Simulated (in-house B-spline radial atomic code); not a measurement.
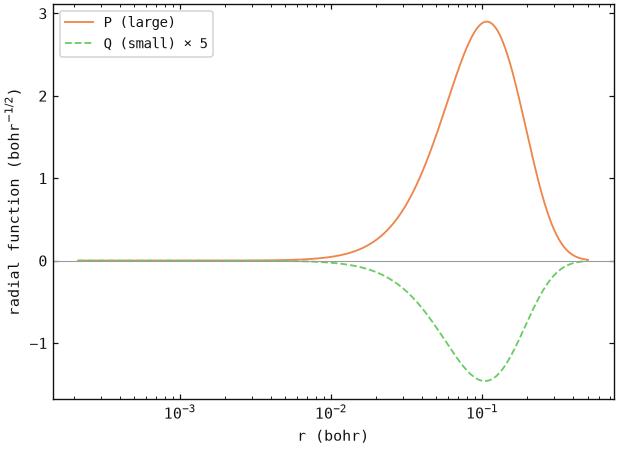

System: the plutonium ion Pu⁷⁰⁺, configuration 1s1 2s2 2p6 3s2 3p6 3d7 (open shells shared over both j by 2j + 1). Level of theory: Dirac-Hartree-Fock, average of configuration, Fermi nucleus, basis-set limit. Computed with an in-house B-spline radial code.

The plot shows the large and small radial components of one occupied spinor.

Which spinor (n, l, j) is it?

Answer. It is 3d5/2. The spinor has κ = −3: the large component has l = 2 and 0 radial nodes, the small one has l = 3. The small component carries 0.99 % of the norm; ⟨r⟩ = 0.128 bohr and the eigenvalue is −8600 eV. The nodes of P give n − l − 1 and its extent picks the shell; Q has as many nodes as P for κ < 0 and one more for κ > 0.

Run time: the calculation behind this needed 0.26 s (wall time) on one thread (processor not recorded).
